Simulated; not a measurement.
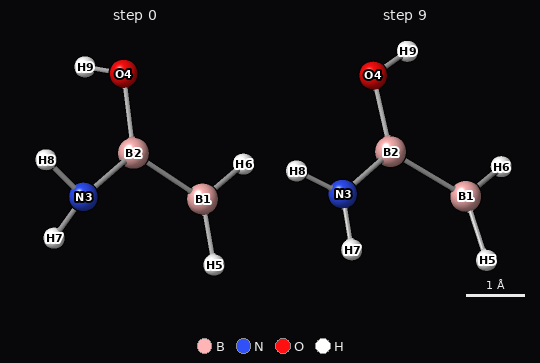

The structure of B$_{2}$NH$_{5}$O before (left) and after (right) a relaxation, at one scale.

A ball-and-stick model, seen at a tilt.

The run prepares the start of a later molecular dynamics calculation, from a guessed geometry.

Level of theory: RKS PBE0-D4/def2-SVP. Set-up: no spin polarisation; force threshold 0.02 eV/Å; at most 40 steps.

> Summarise the run.

H9 moves most after the best rigid fit: 0.96 Å. By element the largest moves are H 0.96 Å, O 0.36 Å, N 0.25 Å, B 0.23 Å. Near-neighbour distances that change, for instance: B2–N3 1.508 → 1.406 Å, B1–B2 1.625 → 1.723 Å, O4–H9 1.038 → 0.960 Å, B1–H6 1.254 → 1.215 Å. Among the angles between lasting bonds that change: B2–N3–H8 109.3° → 122.8°, B2–N3–H7 110.2° → 122.6°, B2–O4–H9 106.1° → 111.6°. Among other motions, groups turn about B2–O4 by about 90°. The energy falls by 32.9 kcal/mol in 9 geometry steps. Largest force component: 3.1 eV/Å at the start, 0.015 eV/Å at the end. Cost: 38 s on 1 thread of Arm Neoverse N1 (shared host), peak memory 0.13 GiB.
